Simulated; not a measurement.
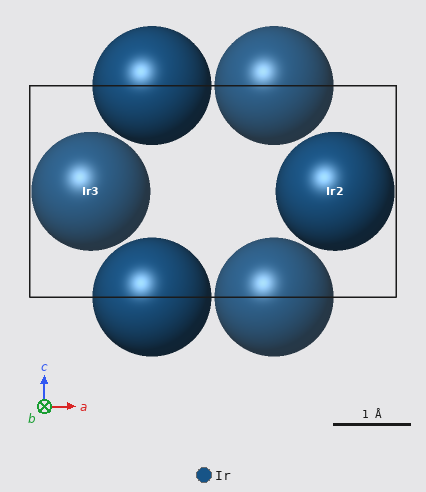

Figure 1. The structure as given in the input (spheres-only view of the cell of the calculation, along the b axis; atoms are numbered from 1 in the order of the input). An atom can appear more than once, as a periodic image.

**Single-point calculation, with input and output: Ir**

System: Ir (P6₃/mmc, 4 atoms in the cell).
Method: DFT, PBE, all-electron LAPW, Ueff = 8 eV on Ir d.

Input:
```yaml
crystal:
  lattice:
    - [0.0, 4.7608545807, 0.0]
    - [0.0, 0.0, 4.4541505768]
    - [2.7486806738, 0.0, 0.0]
  atoms:
    - { symbol: Ir, position: [0.333333333, 0.25, 0.0] }
    - { symbol: Ir, position: [0.833333333, 0.25, 0.5] }
    - { symbol: Ir, position: [0.166666667, 0.75, 0.5] }
    - { symbol: Ir, position: [0.666666667, 0.75, 0.0] }
kpoints:
  mp_grid: { grid: [10, 12, 18] }
scf:
  occupations: { method: tetrahedron }
hamiltonian:
  xc: pbe
  pseudopotentials: { kind: all_electron, lapw: { basis_error: 0.001 } }
  hubbard: { sites: [{ species: Ir, l: d, u_eff: 8.0 }], double_counting: fll }
output:
  forces: true
  stress: true
  eigenvalues: true
```

Launch command:
```bash
dft run input.yaml --threads 2 --pin off --max-ram 4096MiB --backend cpu --events-out ev --progress --plain --runs-dir out
```

Output:
```
Warning: output.forces, output.stress, relax.cell or npt_langevin: where a Kohn–Sham band that disperses or a degenerate level is filled in part under the method tetrahedron, the forces or the stress that this run publishes need not agree with its energy (scf.occupations.method in the input reference, under Limitations); prefer a smearing scheme for the forces or the stress
Ir: projections on atomic orbitals take those of the free atom 1s2 2s2 2p6 3s2 3p6 3d10 4s2 4p6 4d10 4f14 5s2 5p6 5d7 6s2, of charge +0.00 (hamiltonian.pseudopotentials.projection_atoms)
LAPW: plane waves up to 8.540 Å⁻¹, error target 1.0e-3 eV per atom; small_component_spin mean_spin; Ir in spheres of 1.367 Å, 41 of its electrons in bands, Dirac shells [] (how accurate: hamiltonian.pseudopotentials.lapw.basis_error, Limitations)
Engine: dft, x86_64-unknown-linux-gnu
Pseudopotentials: kind: all_electron
Pseudopotential: Ir, LAPW, valence charge 41, lapw/all_electron/scalar/gaussian/Ir, Koelling and Harmon's equation, gaussian nucleus
Functional definition: PBE
  parameter kappa = 0.804
  parameter beta = 0.06672455060314922
  exchange = pbe_x(kappa = kappa, mu = beta*pi^2/3)
  correlation = pbe_c(beta = beta)
davidson cushion auto → on  (no smearing: the cushion is to keep the highest requested band from converging to the state above it; the Hubbard manifold alone would not arm it, block headroom 17 ≥ Hubbard manifold empty extent 6; pin scf.eigensolver.cushion to override)
Error: memory limit exceeded: the `scf loop` phase needs 5.49 GiB against the run's memory maximum of 4.00 GiB; largest carriers: full-potential states 2.45 GiB, full-potential basis 1.44 GiB, wavefunctions 0.93 GiB, unmodelled-tail allowance 0.30 GiB, davidson cushions 0.19 GiB; a smaller basis.ecutwfc or, where none is typed, a larger hamiltonian.pseudopotentials.lapw.basis_error lowers the `full-potential` rows, and so do fewer k-points and bands; wavefunction blocks cannot be spilled: the DFT+U terms tabulate every k-point at once
with nothing else changed it takes a maximum of at least 5.50 GiB, with nothing to spare, and 6.04 GiB leaves up to a tenth: --max-ram 6.04GiB where that set the maximum, else more of the term that did, and with no share typed, where 6.04 GiB is over 0.88 of the host's memory or its container's limit, a share of 0.88 or more that holds the maximum too (--max-ram-frac F), where one does; The budget is ten elevenths of this run's memory maximum, which was set by `override`, `--max-ram`. Only more of that lifts it, as far as the next of its terms, where there is one: `probe`, the memory found free on the host or within its container's limit (plus what this process already holds); `hard-limit-fraction`, `--max-ram-frac`'s share of the host's memory or its container's limit, at most the whole. Or run on fewer --threads (every phase holds memory for each worker), or reduce the deck (k-points, bands, cutoff, basis.xc_grid; a resume cannot: its deck is fixed); --dry-run prints the memory plan (there is none under scf.eigensolver.kind: dense, nor of a phonons: deck that is refused for the q-mesh of its integrals; under relax.cell it leaves out what runs after the relaxation; the manual's page Python interface lists what else it leaves out, under The engine at run.memory_plan())
```

Outcome:

```csv
quantity,value
outcome,refused by the program
space group (tolerance 0.01 Å),P6₃/mmc (194)
hardware,"2 threads of Intel Xeon (Granite Rapids), 32 GiB of memory available, shared host"
```

What went wrong:

Settings chosen away from the usual ones: scf.occupations.width = null, scf.occupations.method = "tetrahedron", hamiltonian.hubbard = {"sites": [{"species": "Ir", "l": "d", "u_eff": 8.0}], "double_counting": "fll"}, kpoints.mp_grid.grid = [10, 12, 18]. The program refused the input: “memory limit exceeded: the `scf loop` phase needs 5.49 GiB against the run's memory maximum of 4.00 GiB; largest carriers: full-potential states 2.45 GiB, full-potential basis 1.44 GiB, wavefunctions 0.93 GiB, unmodelled-tail allowance 0.30 GiB, davidson cushions 0.19 GiB …”

Time and hardware: the run behind this (4 atoms in its input) lasted 1.5 s of wall time on 2 threads of Intel Xeon 6975P-C (Granite Rapids). The machine was shared with other jobs. The program was a development build.
